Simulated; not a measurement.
A series of calculations on BSiNH5Cl

### Relaxation

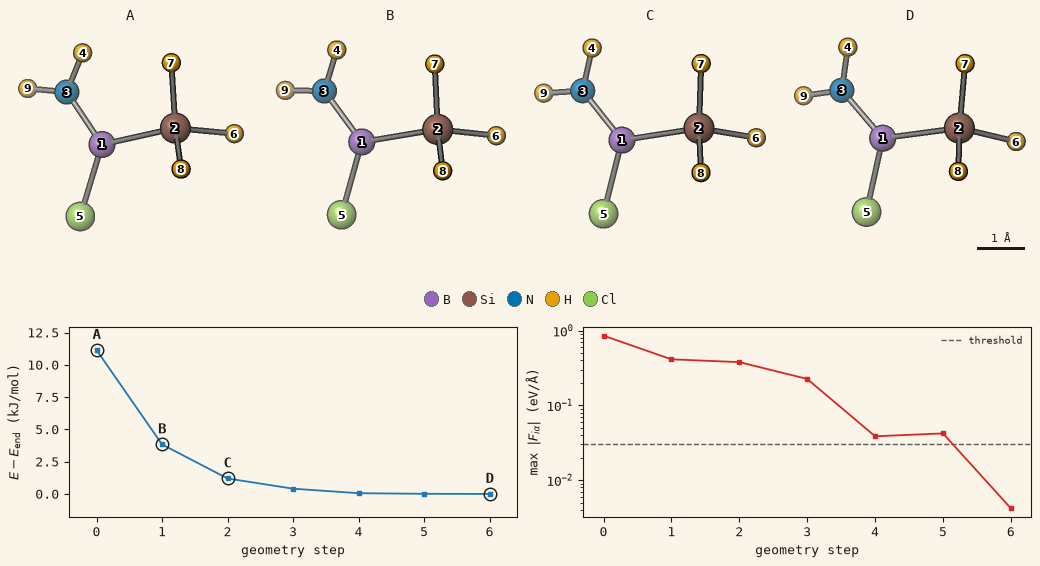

Frames of a relaxation of BSiNH$_{5}$Cl, marked on the history of the run. Style: ball-and-stick. Shown at a tilt.

The run was meant to prepare an end point of a later path (reaction) calculation, from a guessed geometry; whether the relaxed structure still is that end point isn't judged here.

These are results of RKS PBE0/def2-SVP, not measurements.

The input:
```yaml
crystal:
  periodic: [false, false, false]
  atoms:
    - { symbol: B, position_ang: [-0.011858, 0.780861, 0.280227] }
    - { symbol: Si, position_ang: [0.366043, -1.139415, 0.51022] }
    - { symbol: "N", position_ang: [-0.514369, 1.078976, -0.975777] }
    - { symbol: H, position_ang: [-0.606143, 0.291764, -1.609492] }
    - { symbol: Cl, position_ang: [0.209422, 2.050486, 1.497131] }
    - { symbol: H, position_ang: [-0.573793, -1.796859, 1.474564] }
    - { symbol: H, position_ang: [0.173006, -1.809798, -0.821504] }
    - { symbol: H, position_ang: [1.758398, -1.441979, 0.970091] }
    - { symbol: H, position_ang: [-0.800806, 1.985963, -1.325461] }
basis:
  gaussian: { orbitals: def2-SVP }
hamiltonian:
  xc: pbe0
relax:
  f_tol: 0.03
  max_steps: 50
```

Command:
```bash
dft run input.yaml --threads 2 --pin off --max-ram 3072MiB --backend cpu --events-out ev --progress --plain --runs-dir out
```

> Describe the path.

After 6 geometry steps the energy has fallen by 11.2 kJ/mol. The largest force component goes from 0.86 to 0.0042 eV/Å. The largest move after the best rigid fit is that of H4, 0.36 Å. Largest moves by element: H 0.36 Å, Cl 0.17 Å, B 0.14 Å, N 0.12 Å, Si 0.10 Å. Among the contacts that change: B1–Si2 1.971 → 2.024 Å, B1–Cl5 1.773 → 1.782 Å. Bond angles that change, for instance: Si2–B1–N3 112.7° → 123.2°, Si2–B1–Cl5 126.4° → 118.8°, B1–N3–H4 115.6° → 122.8°. From step 0 to 1: H4 moves most (0.15 Å), energy −7.31 kJ/mol. From step 1 to 2: H7 moves most (0.16 Å), energy −2.64 kJ/mol. From step 2 to 6: H4 moves most (0.10 Å), energy −1.20 kJ/mol.

```json
{"step": "0", "E − E(0), kJ/mol": "0.00", "largest force component, eV/Å": "0.8585"}
{"step": "1", "E − E(0), kJ/mol": "-7.31", "largest force component, eV/Å": "0.4140"}
{"step": "2", "E − E(0), kJ/mol": "-9.95", "largest force component, eV/Å": "0.3797"}
{"step": "3", "E − E(0), kJ/mol": "-10.74", "largest force component, eV/Å": "0.2260"}
{"step": "4", "E − E(0), kJ/mol": "-11.09", "largest force component, eV/Å": "0.0386"}
{"step": "5", "E − E(0), kJ/mol": "-11.14", "largest force component, eV/Å": "0.0422"}
{"step": "6", "E − E(0), kJ/mol": "-11.15", "largest force component, eV/Å": "0.0042"}
```

### Relaxation

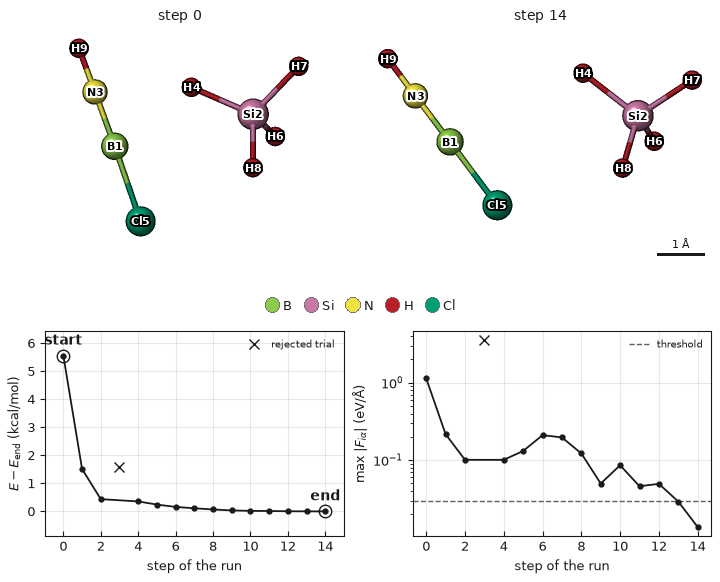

First and last geometry of a relaxation of BSiNH₅Cl, with the history of the run. The picture is a ball-and-stick view, seen at a tilt.

The run was meant to prepare an end point of a later path (reaction) calculation, from a guessed geometry; whether the relaxed structure still is that end point isn't judged here.

The calculation used an electronic-structure code, RKS PBE0/def2-SVP. Settings: no spin polarisation; force threshold 0.03 eV/Å; at most 50 steps.

Q: What do the curves and the structures tell?

A: It converged. The largest move after the best rigid fit is that of H9, 1.17 Å. By element the largest moves are H 1.17 Å, N 0.90 Å, B 0.57 Å, Si 0.56 Å, Cl 0.36 Å. Among the contacts that change: Si2–H4 1.448 → 1.493 Å, Si2–H6 1.497 → 1.492 Å. Over 13 accepted moves (14 points after the start) the energy falls by 5.55 kcal/mol. The largest force component goes from 1.1 to 0.014 eV/Å. The line search rejected the trial step at point 3 of the run, counted from 0. The run took 23 s on 2 threads of Intel(R) Xeon(R) Platinum 8488C (Sapphire Rapids), on a shared host, peak memory 0.19 GiB.

```json
{"step": "0", "E − E(0), kcal/mol": "0.00", "largest force component, eV/Å": "1.1331", "note": ""}
{"step": "1", "E − E(0), kcal/mol": "-4.04", "largest force component, eV/Å": "0.2163", "note": ""}
{"step": "2", "E − E(0), kcal/mol": "-5.12", "largest force component, eV/Å": "0.1009", "note": ""}
{"step": "3", "E − E(0), kcal/mol": "-3.97", "largest force component, eV/Å": "3.5460", "note": "rejected"}
{"step": "4", "E − E(0), kcal/mol": "-5.20", "largest force component, eV/Å": "0.1009", "note": ""}
{"step": "5", "E − E(0), kcal/mol": "-5.31", "largest force component, eV/Å": "0.1314", "note": ""}
{"step": "6", "E − E(0), kcal/mol": "-5.39", "largest force component, eV/Å": "0.2100", "note": ""}
{"step": "7", "E − E(0), kcal/mol": "-5.44", "largest force component, eV/Å": "0.1964", "note": ""}
{"step": "8", "E − E(0), kcal/mol": "-5.48", "largest force component, eV/Å": "0.1219", "note": ""}
{"step": "9", "E − E(0), kcal/mol": "-5.52", "largest force component, eV/Å": "0.0499", "note": ""}
{"step": "10", "E − E(0), kcal/mol": "-5.53", "largest force component, eV/Å": "0.0859", "note": ""}
{"step": "11", "E − E(0), kcal/mol": "-5.54", "largest force component, eV/Å": "0.0461", "note": ""}
{"step": "12", "E − E(0), kcal/mol": "-5.55", "largest force component, eV/Å": "0.0494", "note": ""}
{"step": "13", "E − E(0), kcal/mol": "-5.55", "largest force component, eV/Å": "0.0292", "note": ""}
{"step": "14", "E − E(0), kcal/mol": "-5.55", "largest force component, eV/Å": "0.0137", "note": ""}
```

Limits of the set-up: the start holds two separate molecules, 2.3 Å apart at their closest, whose relative position is a soft coordinate and is computed without a dispersion correction.

### Path

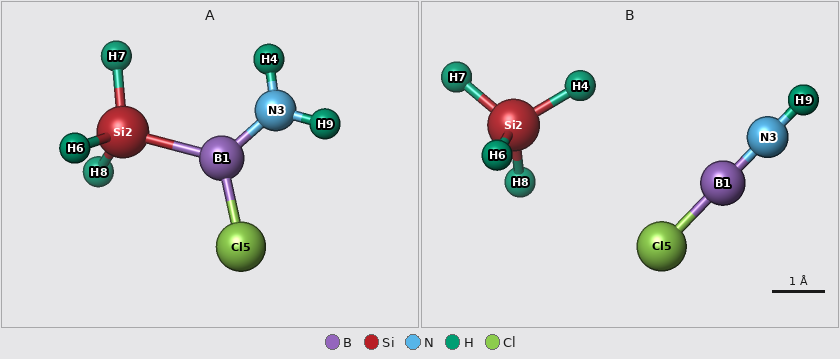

The two relaxed end points of a path for BSiNH₅Cl. A ball-and-stick model, seen from a free direction.

Theory: RKS PBE0/def2-SVP.

Settings: 5 movable images; climbing image; force threshold 0.05 eV/Å; iteration limit 60.

Start:
```xyz
9

B    -0.0661    0.7104    0.1741
Si    0.3795   -1.2294    0.5411
N    -0.5260    1.1643   -1.0544
H    -0.6665    0.5523   -1.8478
Cl    0.1355    1.8998    1.4862
H    -0.4919   -1.7758    1.6288
H     0.1822   -2.0837   -0.6772
H     1.8032   -1.3757    0.9790
H    -0.7502    2.1378   -1.2299
```

End:
```xyz
9

B    -0.3791    2.2959    0.0913
Si    0.4353   -1.9744    0.2263
N    -0.8417    2.7855   -0.9497
H     0.0334   -1.0531   -0.8775
Cl    0.2558    1.6298    1.5222
H    -0.5681   -1.9039    1.3289
H     0.4986   -3.3722   -0.2959
H     1.7791   -1.5805    0.7438
H    -1.2134    3.1730   -1.7895
```

Predict the minimum-energy path and its barrier.

Answer. Forward barrier 74.7 kcal/mol, backward barrier 33.2 kcal/mol, with image 3 at the top; the reaction energy is +41.6 kcal/mol. Breaking: B1–Si2 (2.02 → 2.15 at the top → 4.35 Å), N3–H4 (1.01 → 1.56 at the top → 3.94 Å). Forming: Si2–H4 (3.16 → 1.87 at the top → 1.49 Å). The band converged in 35 iterations. The largest component of the band force went from 24 to 0.035 eV/Å. The climbing image converged on the top of the path. Its vibrational analysis gives one imaginary mode (1207i cm⁻¹), as a transition state must have.

Energies of the converged images:

| image | path (Å) | E (kcal/mol) |
| --- | --- | --- |
| 0 | 0.00 | 0.0 |
| 1 | 0.60 | 6.9 |
| 2 | 1.21 | 37.3 |
| 3 | 1.81 | 74.7 |
| 4 | 3.10 | 51.4 |
| 5 | 4.40 | 41.9 |
| 6 | 5.69 | 41.6 |

The geometry at the top of the path:

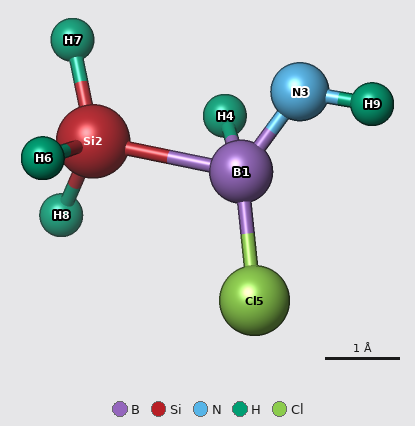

The run took 4.3 min on 2 threads of Intel(R) Xeon(R) Platinum 8488C (Sapphire Rapids), with other jobs on the host, peak memory 0.2 GiB.
